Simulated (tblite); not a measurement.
# Si₂NH₆S: geometry relaxation

Si₂NH₆S, multiplicity 2, computed with GFN2-xTB geometry optimisation, gas phase (tblite 0.8.0).

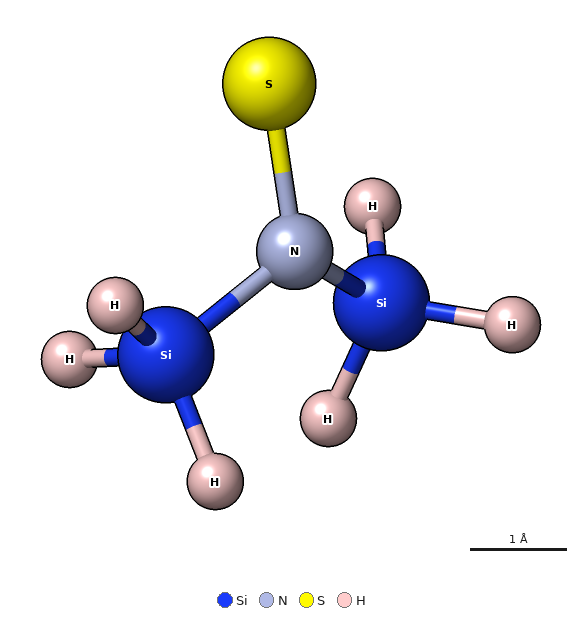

The structure as given in the input (ball-and-stick view, seen at a tilt). Bond lengths as drawn: H–Si 1.40 to 1.43 Å, N–S 1.78 Å and N–Si 1.81 to 1.82 Å.

## Input file
```
{"job": {"kind": "relax", "xc": "GFN2-xTB", "basis": "xTB"}, "charge": 0, "multiplicity": 2}
Si    -0.992159    -0.161144     0.776059
N      0.004525     1.344123     0.571295
Si     1.485374     1.212128    -0.464058
S     -0.889042     2.874756     0.463599
H     -2.037524     0.095099     1.672379
H     -0.151666    -1.214079     1.265818
H     -1.510422    -0.539498    -0.486750
H      1.397763     2.144494    -1.535915
H      1.589261    -0.098681    -0.989316
H      2.654839     1.481735     0.288228
```

The first line tells a small driver script what to run in tblite; the rest is the geometry in Å.

Machine: 1 CPU thread, shared host.

Launch command:
```bash
OMP_NUM_THREADS=1 python <driver script> task.json out
```

## Output
```
step      E/eV     max force
  0    -345.06749    2.157
  1    -345.25790    1.459
  2    -345.35105    0.700
  3    -345.37224    0.677
  4    -345.48164    0.508
  5    -345.49819    0.270
  6    -345.50526    0.217
  7    -345.51088    0.228
  8    -345.51992    0.313
  9    -345.53278    0.320
 10    -345.54385    0.239
 11    -345.54918    0.162
 12    -345.55332    0.165
 13    -345.55765    0.174
 14    -345.56136    0.203
 15    -345.56522    0.187
 16    -345.56958    0.217
 17    -345.57432    0.245
 18    -345.57852    0.203
 19    -345.58077    0.080
 20    -345.58125    0.039
 21    -345.58141    0.034
 22    -345.58169    0.047
 23    -345.58211    0.059
 24    -345.58263    0.060
 25    -345.58301    0.048
 26    -345.58320    0.038
 27    -345.58333    0.030
 28    -345.58348    0.034
 29    -345.58368    0.039
 30    -345.58392    0.040
 31    -345.58416    0.041
 32    -345.58437    0.035
 33    -345.58453    0.035
 34    -345.58470    0.042
 35    -345.58497    0.066
 36    -345.58549    0.091
 37    -345.58643    0.101
 38    -345.58743    0.082
 39    -345.58787    0.055
 40    -345.58812    0.043
 41    -345.58827    0.047
 42    -345.58851    0.056
 43    -345.58895    0.062
 44    -345.58964    0.075
 45    -345.59038    0.068
 46    -345.59105    0.054
 47    -345.59165    0.058
 48    -345.59224    0.064
 49    -345.59300    0.055
 50    -345.59386    0.082
 51    -345.59296    0.099
 52    -345.59505    0.066
 53    -345.59568    0.063
 54    -345.59723    0.052
 55    -345.59748    0.052
 56    -345.59832    0.060
 57    -345.59901    0.086
 58    -345.60004    0.095
 59    -345.60089    0.067
 60    -345.60142    0.054
 61    -345.60173    0.038
 62    -345.60200    0.046
 63    -345.60236    0.068
 64    -345.60269    0.063
 65    -345.60318    0.052
 66    -345.60360    0.034
 67    -345.60372    0.034
 68    -345.60386    0.034
 69    -345.60396    0.034
 70    -345.60417    0.040
 71    -345.60448    0.054
 72    -345.60504    0.085
 73    -345.60590    0.120
 74    -345.60718    0.140
 75    -345.60888    0.141
 76    -345.61097    0.113
 77    -345.60790    0.297
 78    -345.61345    0.088
 79    -345.61431    0.085
 80    -345.61570    0.175
 81    -345.61699    0.098
 82    -345.61842    0.080
 83    -345.62285    0.096
 84    -345.62364    0.066
 85    -345.62410    0.049
 86    -345.62428    0.039
 87    -345.62439    0.036
 88    -345.62452    0.030
 89    -345.62465    0.029
 90    -345.62477    0.031
 91    -345.62491    0.034
 92    -345.62503    0.027
 93    -345.62513    0.026
 94    -345.62522    0.019
 95    -345.62528    0.016
 96    -345.62531    0.011
 97    -345.62533    0.010
 98    -345.62535    0.008
 99    -345.62536    0.008
```

## Trajectory as extended XYZ (Å, eV, eV/Å), 11 of the 26 frames kept, from step=0 to step=99
```
10
Properties=species:S:1:pos:R:3:forces:R:3 step=0 energy=-345.06749
Si   -0.9922   -0.1611    0.7761    1.2060   1.1660  -0.1260
N     0.0045    1.3441    0.5713   -0.6840   0.3210  -0.8870
Si    1.4854    1.2121   -0.4641   -1.1940   0.5510   0.7450
S    -0.8890    2.8748    0.4636    1.0820  -1.8530   0.2240
H    -2.0375    0.0951    1.6724   -0.9380   0.4670   0.9060
H    -0.1517   -1.2141    1.2658    0.5450  -0.2600   0.2180
H    -1.5104   -0.5395   -0.4868   -0.3700  -0.2010  -1.0110
H     1.3978    2.1445   -1.5359   -0.2040   0.5740  -0.5690
H     1.5893   -0.0987   -0.9893   -0.1160  -1.0230  -0.2950
H     2.6548    1.4817    0.2882    0.6720   0.2600   0.7950
10
Properties=species:S:1:pos:R:3:forces:R:3 step=8 energy=-345.51992
Si   -1.0151   -0.1722    0.7662    0.1120   0.2710  -0.0170
N    -0.0161    1.2378    0.3963   -0.0150  -0.0130  -0.0460
Si    1.5112    1.2296   -0.4941   -0.2590   0.0440   0.1710
S    -0.7784    2.7159    0.5346    0.0900  -0.0180   0.0750
H    -2.0422    0.2078    1.7239    0.0540   0.0710  -0.0070
H    -0.0736   -1.1487    1.2826    0.0950  -0.1370   0.0760
H    -1.5438   -0.5312   -0.5379   -0.2010  -0.1660  -0.1330
H     1.3511    2.2082   -1.5553    0.0530   0.0680  -0.0730
H     1.5467   -0.1410   -0.9704    0.1360  -0.1800  -0.1140
H     2.6112    1.5328    0.4153   -0.0640   0.0600   0.0690
10
Properties=species:S:1:pos:R:3:forces:R:3 step=20 energy=-345.58125
Si   -1.0371   -0.1882    0.7363   -0.0150   0.0010   0.0010
N    -0.0721    1.2045    0.2754    0.0220  -0.0040   0.0180
Si    1.4959    1.2352   -0.5158    0.0170   0.0060  -0.0100
S    -0.6427    2.7247    0.6525    0.0280  -0.0070  -0.0190
H    -1.9809    0.3081    1.7247   -0.0210  -0.0250   0.0210
H    -0.0821   -1.1589    1.2645   -0.0040  -0.0110   0.0170
H    -1.6789   -0.6746   -0.4833   -0.0310   0.0040  -0.0200
H     1.3989    2.2146   -1.5895    0.0000   0.0230  -0.0040
H     1.6789   -0.1257   -1.0131    0.0140  -0.0120   0.0130
H     2.4709    1.5992    0.5097   -0.0090   0.0250  -0.0170
10
Properties=species:S:1:pos:R:3:forces:R:3 step=32 energy=-345.58437
Si   -1.0492   -0.1945    0.7375   -0.0010  -0.0020  -0.0150
N    -0.0639    1.1850    0.2757    0.0290  -0.0020   0.0190
Si    1.5037    1.2380   -0.5183    0.0080  -0.0040  -0.0270
S    -0.6058    2.7165    0.6443   -0.0200   0.0020   0.0130
H    -1.9924    0.2881    1.7347    0.0060   0.0170   0.0110
H    -0.1043   -1.1754    1.2687   -0.0150  -0.0010  -0.0210
H    -1.7133   -0.6562   -0.4815    0.0040  -0.0030  -0.0010
H     1.3917    2.2161   -1.5942   -0.0110  -0.0240  -0.0040
H     1.7138   -0.1253   -1.0033    0.0120   0.0220   0.0250
H     2.4707    1.6467    0.4978   -0.0120  -0.0050  -0.0020
10
Properties=species:S:1:pos:R:3:forces:R:3 step=40 energy=-345.58812
Si   -1.0646   -0.1961    0.7307   -0.0040  -0.0130   0.0030
N    -0.0279    1.1580    0.3116   -0.0160   0.0100  -0.0050
Si    1.5225    1.2434   -0.5143   -0.0170  -0.0040   0.0020
S    -0.5966    2.6850    0.6611    0.0180   0.0200   0.0010
H    -1.9785    0.3012    1.7484    0.0060  -0.0010   0.0090
H    -0.1628   -1.2306    1.2279    0.0250  -0.0180  -0.0200
H    -1.7602   -0.6001   -0.4909    0.0040   0.0080  -0.0120
H     1.3346    2.1600   -1.6334    0.0160  -0.0050  -0.0030
H     1.8080   -0.1204   -0.9544   -0.0190  -0.0060   0.0380
H     2.4763    1.7384    0.4746   -0.0130   0.0090  -0.0130
10
Properties=species:S:1:pos:R:3:forces:R:3 step=48 energy=-345.59224
Si   -1.0741   -0.2048    0.7218   -0.0090   0.0310  -0.0040
N    -0.0093    1.1405    0.3486    0.0010   0.0390  -0.0150
Si    1.5214    1.2473   -0.5058    0.0450   0.0060   0.0290
S    -0.5668    2.6751    0.6816   -0.0090  -0.0030   0.0150
H    -1.9468    0.2991    1.7736    0.0080  -0.0530   0.0060
H    -0.2036   -1.3015    1.1384    0.0140   0.0340  -0.0090
H    -1.7982   -0.5213   -0.5093   -0.0210  -0.0030  -0.0020
H     1.2917    2.0790   -1.6809   -0.0080  -0.0130  -0.0270
H     1.8737   -0.1287   -0.8348   -0.0140  -0.0610  -0.0140
H     2.4630    1.8543    0.4280   -0.0070   0.0230   0.0220
10
Properties=species:S:1:pos:R:3:forces:R:3 step=60 energy=-345.60142
Si   -1.0828   -0.1870    0.6835   -0.0120   0.0130   0.0020
N     0.0078    1.1585    0.3928   -0.0040   0.0200  -0.0190
Si    1.5329    1.2391   -0.4751    0.0230  -0.0260  -0.0040
S    -0.5653    2.6852    0.7355   -0.0190  -0.0120  -0.0110
H    -1.8852    0.2073    1.8333   -0.0040  -0.0060  -0.0130
H    -0.2041   -1.3205    0.9527    0.0130  -0.0130  -0.0150
H    -1.8776   -0.3793   -0.5325    0.0050   0.0240   0.0470
H     1.2637    1.8721   -1.7635   -0.0010   0.0290   0.0130
H     1.9288   -0.1574   -0.6318    0.0260  -0.0110   0.0140
H     2.4329    2.0209    0.3663   -0.0280  -0.0190  -0.0150
10
Properties=species:S:1:pos:R:3:forces:R:3 step=72 energy=-345.60504
Si   -1.0942   -0.1811    0.6775    0.0690   0.0470   0.0120
N     0.0166    1.1521    0.3934    0.0130  -0.0190   0.0160
Si    1.5509    1.2259   -0.4648   -0.0510  -0.0020   0.0330
S    -0.5935    2.6662    0.7271    0.0040  -0.0090  -0.0310
H    -1.8407    0.1646    1.8816    0.0400  -0.0160  -0.0270
H    -0.2204   -1.3418    0.8294   -0.0260   0.0010  -0.0030
H    -1.9469   -0.2699   -0.5062   -0.0430  -0.0130  -0.0010
H     1.2560    1.7810   -1.7845    0.0260  -0.0080   0.0000
H     2.0139   -0.1598   -0.5172   -0.0190   0.0400  -0.0030
H     2.4094    2.1016    0.3250   -0.0140  -0.0210   0.0040
10
Properties=species:S:1:pos:R:3:forces:R:3 step=80 energy=-345.61570
Si   -1.1103   -0.1707    0.6685   -0.0360  -0.0170  -0.0240
N    -0.0166    1.1568    0.3106    0.0230  -0.0320  -0.0150
Si    1.5816    1.2211   -0.4192    0.0030   0.0310   0.0440
S    -0.7225    2.6497    0.5350    0.0390  -0.0460  -0.0270
H    -1.5674    0.0689    2.0379   -0.0200  -0.0200  -0.1220
H    -0.2859   -1.3702    0.5382    0.0020   0.0130   0.0160
H    -2.1704   -0.1399   -0.3480    0.0700   0.0390   0.1550
H     1.3875    1.6999   -1.7840    0.0050   0.0020  -0.0500
H     2.1022   -0.1442   -0.3584   -0.0690   0.0530   0.0080
H     2.3528    2.1676    0.3808   -0.0190  -0.0230   0.0140
10
Properties=species:S:1:pos:R:3:forces:R:3 step=88 energy=-345.62452
Si   -1.1009   -0.1835    0.6805   -0.0050   0.0230  -0.0020
N    -0.0468    1.1412    0.2098   -0.0030  -0.0070   0.0100
Si    1.5944    1.2395   -0.4088   -0.0210  -0.0130   0.0160
S    -0.7782    2.6288    0.3617    0.0020  -0.0010  -0.0080
H    -1.4487    0.0467    2.0801    0.0110   0.0010  -0.0130
H    -0.2969   -1.3828    0.4716    0.0130  -0.0090   0.0040
H    -2.2684   -0.1217   -0.1949    0.0170   0.0120   0.0030
H     1.4973    1.7911   -1.7571   -0.0050  -0.0020  -0.0030
H     2.0693   -0.1399   -0.3752    0.0070  -0.0050  -0.0160
H     2.3299    2.1195    0.4936   -0.0130   0.0010   0.0090
10
Properties=species:S:1:pos:R:3:forces:R:3 step=99 energy=-345.62536
Si   -1.0955   -0.1844    0.6916   -0.0040  -0.0050   0.0020
N    -0.0555    1.1366    0.1872    0.0000   0.0050   0.0060
Si    1.5916    1.2394   -0.4104    0.0000  -0.0030  -0.0050
S    -0.7955    2.6218    0.3157    0.0030   0.0020  -0.0040
H    -1.4419    0.0765    2.0854    0.0010  -0.0030   0.0010
H    -0.2799   -1.3819    0.5139    0.0010   0.0020   0.0000
H    -2.2609   -0.1455   -0.1864   -0.0020   0.0000  -0.0020
H     1.5115    1.8564   -1.7308   -0.0020   0.0010  -0.0020
H     2.0516   -0.1451   -0.4483    0.0020  -0.0020   0.0000
H     2.3254    2.0650    0.5435    0.0010   0.0030   0.0050
```

## Results in brief

| quantity | value |
| --- | --- |
| outcome | converged |
| total energy | −345.6254 eV |
| wall time | 1.5 s |
| peak memory | 0.18 GiB |

Hardware used: one thread of Arm Neoverse V1. The machine was shared with other jobs.
